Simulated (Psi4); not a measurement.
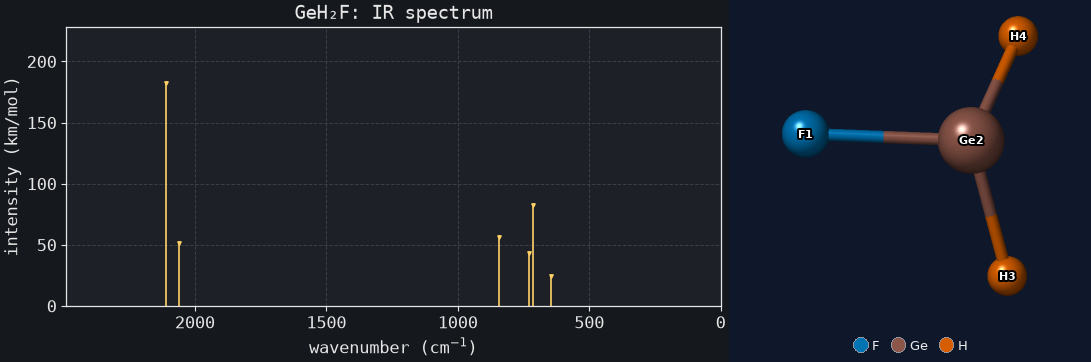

Infrared spectrum of GeH₂F, SMILES [F][GeH2], doublet. Unscaled harmonic wavenumbers and double-harmonic intensities, CAM-B3LYP/def2-SVP, Psi4 1.11, at a geometry relaxed at this level, isolated molecule.

Question: Which lines are the most intense?

Answer: 2112.0 cm⁻¹ (182.5 km/mol), 714.8 cm⁻¹ (82.7 km/mol) and 843.8 cm⁻¹ (56.7 km/mol).

Question: List the modes.

Answer:
```csv
cm⁻¹,km/mol
645.5,24.2
714.8,82.7
728.9,43.4
843.8,56.7
2059.9,51.1
2112.0,182.5
```

Note: double-zeta basis.

Run time: the Psi4 run behind this (4 atoms in its input) took 77 s of wall time on one thread of Intel Xeon 6975P-C (Granite Rapids). The host was shared, so the time is rough.
